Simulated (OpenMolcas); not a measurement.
**SiH2F (SMILES F[SiH2]), step by step**

Aim: the energy (UHF/STO-3G), then a single-point energy (CASSCF(3,3)/STO-3G), then a single-point energy (CASPT2(3,3)/STO-3G), then the energy (SC-NEVPT2(3,3)/STO-3G), then the energy (MRCI(3,3)/STO-3G) of SiH2F. 

The calculation is run with OpenMolcas 26.06.

2 further runs of the same task are left out: 1 that didn't finish, 1 set aside as unsound or not needed.

**1. The system as given**

The species is SiH2F (4 atoms), meant as a doublet with charge 0. SMILES: `F[SiH2]`. The Si2–H3 distance was set to 2.895 Å, away from the relaxed value. At this shape a bond of the SMILES string is far longer than usual.

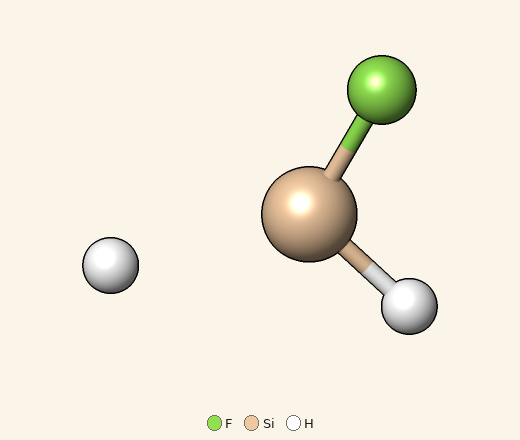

The structure, seen from a chosen angle (fluorine green, silicon light orange, hydrogen white).

**2. The energy at UHF/STO-3G (run 1)**

The input, step1.input:

```
&GATEWAY
BasLib
$CurrDir
Coord
4
bohr
F      4.35272146    -0.55915484    -0.77618611
Si     1.84365649    -2.28345434    -0.43860543
H     -2.30533359     1.28221697    -0.49442794
H      2.33241526    -3.78809208     1.79295325
Basis
STO-3G
Group
NoSym
&SEWARD
&SCF
UHF
Spin
2
Scramble
0.25
PrOrbitals
1 1
```

The basis set STO-3G is read from a file made from the Basis Set Exchange's data (not shown).

Launch:

```sh
$ export MOLCAS_MEM=1860
$ pymolcas step1.input > step1.log
```

The program printed:

```text
--- Start Module: gateway ---
[...]
--- Stop Module: gateway /rc=_RC_ALL_IS_WELL_ ---
--- Start Module: seward ---
[...]
      Basis functions           16
--- Stop Module: seward /rc=_RC_ALL_IS_WELL_ ---
--- Start Module: scf ---
[...]
       Convergence after  14 Iterations
[...]
::    Total SCF energy                               -384.6319155429
[...]
      Total spin, S                                     0.5584959825
[...]
      Total electronic charge=   25.000000
      Total            charge=   -0.000000
[...]
      Dipole Moment (debye):
      Origin of the operator (angstrom)=    1.4507   -0.8321   -0.2777
                   X= -3.8781E-01               Y= -4.8390E-01               Z=  1.9251E-01           Total=  6.4932E-01
      Quadrupole Moment (debye*angstrom):
[...]
--- Stop Module: scf /rc=_RC_ALL_IS_WELL_ ---
[...]
```

Run time: 2 s. Hardware: 1 thread of Intel Xeon Platinum 8488C (Sapphire Rapids), shared host; peak memory 0.37 GiB.

**3. The energy at CASSCF(3,3)/STO-3G (run 2)**

The input, step2.inp:

```
>>> EXPORT MOLCAS_PRINT=2

&GATEWAY
 BASLIB=$CurrDir
 COORD
 4
 bohr
 F      4.35272146    -0.55915484    -0.77618611
 Si     1.84365649    -2.28345434    -0.43860543
 H     -2.30533359     1.28221697    -0.49442794
 H      2.33241526    -3.78809208     1.79295325
 BASIS=STO-3G
 GROUP=NoSym

&SEWARD

&RASSCF
 FILEORB=$CurrDir/step1.UnaOrb
 SPIN=2
 NACTEL=3 0 0
 INACTIVE=11
 RAS2=3
 ORBLISTING=Nothing
 ORBAPPEAR=Compact
```

The basis set STO-3G is read from a file made from the Basis Set Exchange's data (not shown).

Launch:

```sh
$ export MOLCAS_MEM=1860
$ pymolcas step2.inp > step2.log
```

The program printed:

```text
--- Start Module: gateway ---
[...]
--- Stop Module: gateway /rc=_RC_ALL_IS_WELL_ ---
--- Start Module: seward ---
[...]
      Basis functions           16
--- Stop Module: seward /rc=_RC_ALL_IS_WELL_ ---
--- Start Module: rasscf ---
[...]
      Number of active orbitals                  3
[...]
      Spin quantum number                      0.5
[...]
      Active orbitals                            3
[...]
      Number of CSFs                             8
[...]
      Number of root(s) required                 1
[...]
      Convergence after 12 iterations
[...]
      printout of CI-coefficients larger than  0.05 for root  1
      energy=    -384.642140
      conf/sym  111     Coeff  Weight
             1  2u0   0.98848 0.97709
             8  0u2   0.14158 0.02004
      Natural orbitals and occupation numbers for root  1
      sym 1:   1.956712   0.999928   0.043359
      ************************************************************************************************************************
      *                                                    Final results                                                     *
[...]
::    RASSCF root number  1 Total energy:   -384.64214031
[...]
      Total electronic charge=   25.000000
      Total            charge=   -0.000000
[...]
      Dipole Moment (debye):
      Origin of the operator (angstrom)=    1.4507   -0.8321   -0.2777
                   X= -4.3466E-01               Y= -4.7562E-01               Z=  1.8014E-01           Total=  6.6903E-01
      Quadrupole Moment (debye*angstrom):
[...]
--- Stop Module: rasscf /rc=_RC_ALL_IS_WELL_ ---
[...]
```

Run time: 2 s. Hardware: 1 thread of Intel Xeon Platinum 8488C (Sapphire Rapids), shared host; peak memory 0.37 GiB.

**4. A single-point energy at CASPT2(3,3)/STO-3G (run 3)**

The input, step3.input:

```
&GATEWAY
BASLIB = $CurrDir
COORD
4
bohr
F      4.35272146    -0.55915484    -0.77618611
Si     1.84365649    -2.28345434    -0.43860543
H     -2.30533359     1.28221697    -0.49442794
H      2.33241526    -3.78809208     1.79295325
BASIS = STO-3G
GROUP = NoSym
&SEWARD
&RASSCF
FILEORB = $CurrDir/step2.RasOrb
SPIN = 2
NACTEL = 3 0 0
INACTIVE = 11
RAS2 = 3
ORBLISTING = Nothing
ORBAPPEAR = Compact
&CASPT2
IMAGINARY = 0.1
FROZEN = 6
```

The basis set STO-3G is read from a file made from the Basis Set Exchange's data (not shown).

Launch:

```sh
$ export MOLCAS_MEM=1860
$ pymolcas step3.input > step3.log
```

The program printed:

```text
--- Start Module: gateway ---
[...]
--- Stop Module: gateway /rc=_RC_ALL_IS_WELL_ ---
[...]
      Basis functions           16
[...]
--- Start Module: rasscf ---
[...]
      Number of active orbitals                  3
[...]
      Spin quantum number                      0.5
[...]
      Active orbitals                            3
[...]
      Number of CSFs                             8
[...]
      Number of root(s) required                 1
[...]
      Convergence after  4 iterations
[...]
      printout of CI-coefficients larger than  0.05 for root  1
      energy=    -384.642140
      conf/sym  111     Coeff  Weight
             1  2u0   0.98848 0.97709
             8  0u2   0.14158 0.02004
      Natural orbitals and occupation numbers for root  1
      sym 1:   1.956713   0.999928   0.043359
      ************************************************************************************************************************
      *                                                    Final results                                                     *
[...]
::    RASSCF root number  1 Total energy:   -384.64214031
[...]
      Total electronic charge=   25.000000
      Total            charge=   -0.000000
[...]
      Dipole Moment (debye):
      Origin of the operator (angstrom)=    1.4507   -0.8321   -0.2777
                   X= -4.3466E-01               Y= -4.7563E-01               Z=  1.8015E-01           Total=  6.6903E-01
      Quadrupole Moment (debye*angstrom):
[...]
--- Stop Module: rasscf /rc=_RC_ALL_IS_WELL_ ---
--- Start Module: caspt2 ---
[...]
      E2 (Variational):          -0.0445189574
      Total energy:            -384.6866592635
[...]
      Reference weight:           0.97634
[...]
::    CASPT2 Root  1     Total energy:   -384.68665926
[...]
--- Stop Module: caspt2 /rc=_RC_ALL_IS_WELL_ ---
[...]
```

Wall time 2.1 s (1 thread of Intel Xeon Platinum 8488C (Sapphire Rapids), shared host); peak memory 0.37 GiB.

**5. The energy at SC-NEVPT2(3,3)/STO-3G (run 4)**

The input, step4.inp:

```
&gateway
 baslib
 $CurrDir
 coord
 4
 bohr
 F      4.35272146    -0.55915484    -0.77618611
 Si     1.84365649    -2.28345434    -0.43860543
 H     -2.30533359     1.28221697    -0.49442794
 H      2.33241526    -3.78809208     1.79295325
 basis
 STO-3G
 group
 NoSym

&seward

&rasscf
 fileorb
 $CurrDir/step2.RasOrb
 spin
 2
 nactel
 3 0 0
 inactive
 11
 ras2
 3
 orblisting
 Nothing
 orbappear
 Compact

&caspt2
 sc-nevpt2
 frozen
 6
```

The basis set STO-3G is read from a file made from the Basis Set Exchange's data (not shown).

Launch:

```sh
$ export MOLCAS_MEM=1860
$ pymolcas step4.inp > step4.log
```

The program printed:

```text
--- Start Module: gateway ---
[...]
--- Stop Module: gateway /rc=_RC_ALL_IS_WELL_ ---
[...]
      Basis functions           16
[...]
--- Start Module: rasscf ---
[...]
      Number of active orbitals                  3
[...]
      Spin quantum number                      0.5
[...]
      Active orbitals                            3
[...]
      Number of CSFs                             8
[...]
      Number of root(s) required                 1
[...]
      Convergence after  4 iterations
[...]
      printout of CI-coefficients larger than  0.05 for root  1
      energy=    -384.642140
      conf/sym  111     Coeff  Weight
             1  2u0   0.98848 0.97709
             8  0u2   0.14158 0.02004
      Natural orbitals and occupation numbers for root  1
      sym 1:   1.956713   0.999928   0.043359
      ************************************************************************************************************************
      *                                                    Final results                                                     *
[...]
::    RASSCF root number  1 Total energy:   -384.64214031
[...]
      Total electronic charge=   25.000000
      Total            charge=   -0.000000
[...]
      Dipole Moment (debye):
      Origin of the operator (angstrom)=    1.4507   -0.8321   -0.2777
                   X= -4.3466E-01               Y= -4.7563E-01               Z=  1.8015E-01           Total=  6.6903E-01
      Quadrupole Moment (debye*angstrom):
[...]
--- Stop Module: rasscf /rc=_RC_ALL_IS_WELL_ ---
--- Start Module: caspt2 ---
[...]
      E2 (Variational):          -0.0421237355
[...]
      E2 (Variational):          -0.0421080309
      Total energy:            -384.6842483371
[...]
      Reference weight:           0.97876
[...]
::    SC-NEVPT2 Root  1     Total energy:   -384.68424834
[...]
--- Stop Module: caspt2 /rc=_RC_ALL_IS_WELL_ ---
[...]
```

Wall time 1.8 s (1 thread of Intel Xeon Platinum 8488C (Sapphire Rapids), shared host); peak memory 0.37 GiB.

**6. The energy at MRCI(3,3)/STO-3G (run 5)**

The input, step5.input:

```
* FH2Si MRCI

&GATEWAY
  BasLib=$CurrDir
  Coord
  4
  bohr
  F      4.35272146    -0.55915484    -0.77618611
  Si     1.84365649    -2.28345434    -0.43860543
  H     -2.30533359     1.28221697    -0.49442794
  H      2.33241526    -3.78809208     1.79295325
  Basis=STO-3G
  Group=NoSym

&SEWARD

&RASSCF
  FileOrb=$CurrDir/step2.RasOrb
  Spin=2
  Nactel=3 0 0
  Inactive=11
  Ras2=3
  OrbListing=Nothing
  OrbAppear=Compact

&MOTRA
  LumOrb
  Frozen=6

&GUGA
  Electrons=13
  Spin=2
  Inactive=5
  Active=3
  CIAll=1

&MRCI
  SDCI
```

The basis set STO-3G is read from a file made from the Basis Set Exchange's data (not shown).

Launch:

```sh
$ export MOLCAS_MEM=1860
$ pymolcas step5.input > step5.log
```

The program printed:

```text
--- Start Module: gateway ---
[...]
--- Stop Module: gateway /rc=_RC_ALL_IS_WELL_ ---
[...]
      Basis functions           16
[...]
      Number of active orbitals                  3
[...]
      Spin quantum number                      0.5
[...]
      Active orbitals                            3
[...]
      Number of CSFs                             8
[...]
      Number of root(s) required                 1
[...]
      Convergence after  4 iterations
[...]
      printout of CI-coefficients larger than  0.05 for root  1
      energy=    -384.642140
      conf/sym  111     Coeff  Weight
             1  2u0   0.98848 0.97709
             8  0u2   0.14158 0.02004
      Natural orbitals and occupation numbers for root  1
      sym 1:   1.956713   0.999928   0.043359
      ************************************************************************************************************************
      *                                                    Final results                                                     *
[...]
::    RASSCF root number  1 Total energy:   -384.64214031
[...]
      Dipole Moment (debye):
      Origin of the operator (angstrom)=    1.4507   -0.8321   -0.2777
                   X= -4.3466E-01               Y= -4.7563E-01               Z=  1.8015E-01           Total=  6.6903E-01
      Quadrupole Moment (debye*angstrom):
[...]
--- Start Module: guga ---
[...]
--- Start Module: mrci ---
[...]
       (But an ACPF correction will be computed)
       USE THE DEFAULT ACPF G-VALUE GFAC=  0.15384615384615385
[...]
                      CI ENERGY:  -384.69958786
[...]
                ACPF CORRECTION:    -0.00268769
[...]
      Total electronic charge=   25.000000
      Total            charge=   -0.000000
[...]
     ACPF CORRECTION:     -0.00268769
[...]
  CI State   1     Total energy:   -384.69958786     QDav:     -0.00320361     QACPF:     -0.00268769
[...]
```

Wall time 2.1 s (1 thread of Intel Xeon Platinum 8488C (Sapphire Rapids), shared host); peak memory 0.37 GiB.

**7. What came out**

| quantity | value |
| --- | --- |
| run 1, UHF/STO-3G: total energy | -384.63192 Eh |
| run 1, UHF/STO-3G: dipole moment | 0.65 D |
| run 1, UHF/STO-3G: HOMO energy (highest over α and β) | -6.09 eV |
| run 1, UHF/STO-3G: LUMO energy (lowest over α and β) | 6.23 eV |
| run 1, UHF/STO-3G: ⟨S²⟩ | 0.870 |
| run 2, CASSCF(3,3)/STO-3G: total energy | -384.64214 Eh |
| run 2, CASSCF(3,3)/STO-3G: dipole moment (CASSCF density) | 0.67 D |
| run 3, CASPT2(3,3)/STO-3G: total energy | -384.68666 Eh |
| run 3, CASPT2(3,3)/STO-3G: dipole moment (CASSCF density) | 0.67 D |
| run 4, SC-NEVPT2(3,3)/STO-3G: total energy | -384.68425 Eh |
| run 4, SC-NEVPT2(3,3)/STO-3G: dipole moment (CASSCF density) | 0.67 D |
| run 5, MRCI(3,3)/STO-3G: total energy | -384.69959 Eh |
| run 5, MRCI(3,3)/STO-3G: dipole moment (CASSCF density) | 0.67 D |

**Reading.** ⟨S²⟩ (run 1, UHF/STO-3G) is 0.87 where a pure doublet has 0.75: the reference is spin-contaminated. Mulliken charges (run 1, UHF/STO-3G) run from -0.33 on F1 to +0.57 on Si2; they depend strongly on the basis. Mulliken charges (run 4, SC-NEVPT2(3,3)/STO-3G) of the CASSCF density run from -0.34 on F1 to +0.58 on Si2; they depend strongly on the basis.
